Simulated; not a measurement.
# GeH$_{2}$O···H$_{2}$S (SMILES S.[H]/[O+]=[Ge-]/[H]): what the fields show

```yaml
atoms:
  - { symbol: Ge, position_ang: [-0.2360, -1.4057, 0.3458] }
  - { symbol: O, position_ang: [0.3539, -0.9416, -1.3192] }
  - { symbol: S, position_ang: [-1.1114, 1.2275, 0.6335] }
  - { symbol: H, position_ang: [1.0715, -0.8054, 1.0494] }
  - { symbol: H, position_ang: [-0.1098, 1.4684, -0.2313] }
  - { symbol: H, position_ang: [-0.2464, -1.2996, -1.9825] }
  - { symbol: H, position_ang: [-0.3487, 1.5403, 1.6951] }
```

Geometry: r2SCAN-D4/def2-TZVP.

Method: isolated molecule in a Gaussian basis; Kohn-Sham density functional theory, functional PBE0.

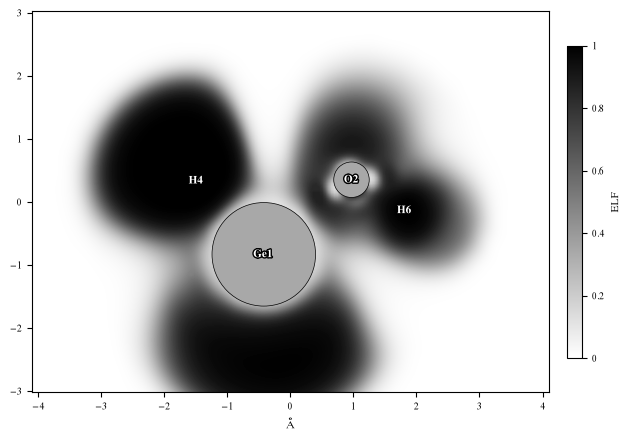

Figure 1. ELF on the plane of atoms Ge1, O2 and H6. Grey discs cover the atomic cores.

> Read the bonding off the picture.

- Atoms in the plane: Ge, O and H.
- Ge–O (1.83 Å): the ELF peaks at about 0.85 in the valence shell of O, 0.6 Å from its nucleus, and is about 0.35 at the midpoint.
- O–H (0.96 Å): the ELF climbs to about 1 towards the hydrogen, as it does in any bond to H (an ordinary covalent bond to hydrogen).
- Ge–H (1.60 Å): the ELF climbs to about 1 towards the hydrogen.
- The ELF also peaks beside O2, away from the bonds: lone-pair regions.

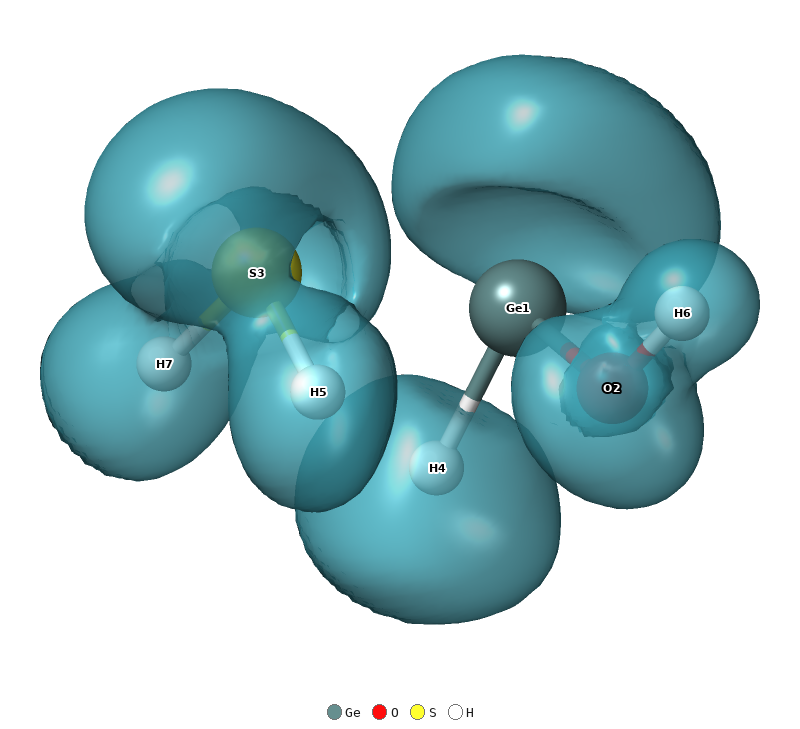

Figure 2. Isosurface of the electron localisation function at 0.75 (cyan), seen from one side. Core shells and regions of very low density are left out.

> Describe the localisation domains.

The ELF exceeds this value in one region around a hydrogen nucleus, one lobe on Ge, pointing away from the bonds (lone pairs), one joined region spread over several atoms (H, O), in which their bonds and any lone pairs are merged and one joined region spread over several atoms (H, S), in which their bonds and any lone pairs are merged.


Ge1···S3 (2.79 Å): the ELF peaks at about 0.95 in the valence shell of S, 0.9 Å from its nucleus, and is about 0.50 at the midpoint.

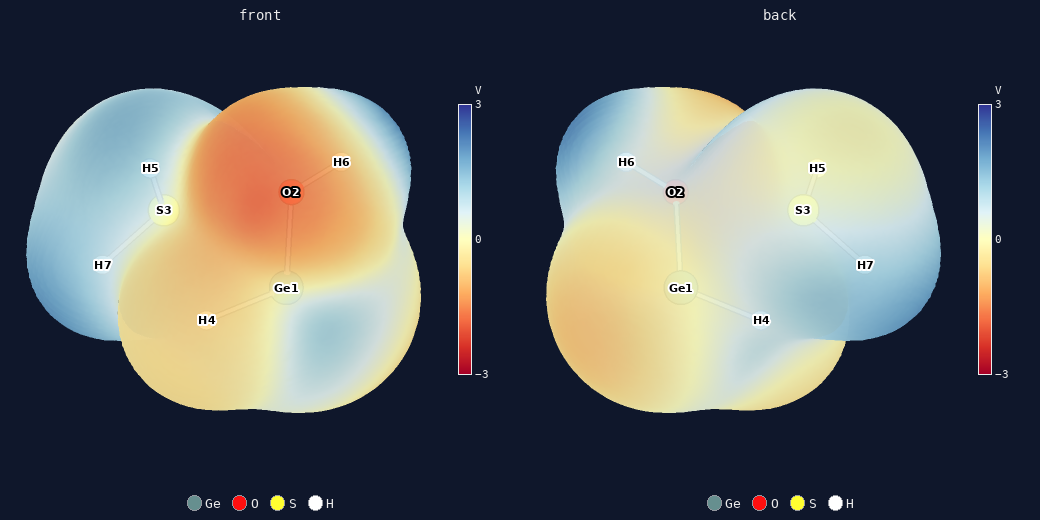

Figure 3. The electrostatic potential painted on the density surface at 0.002 e/bohr³, seen from the front and from behind; the colour scale runs from red (negative) to blue (positive).

> Describe the electrostatic potential map.

The most negative region (about −1.8 V, or −42 kcal/mol for a unit charge) lies over O2, the most positive (about +2.0 V, or +46 kcal/mol for a unit charge) over H6. O2 is a likely acceptor of a hydrogen bond.

> How polar is the complex by this calculation?

Its dipole moment is 1.97 D.

Timing: the run behind this (7 atoms in its input) took 4.8 s on 2 threads of Intel Xeon Platinum 8259CL (Skylake/Cascade Lake). The command was `dft run input.yaml --threads 2 --pin off --max-ram 4350MiB --events-out events.jsonl --progress --plain --runs-dir runs`. The host was shared, and the program was a development build.
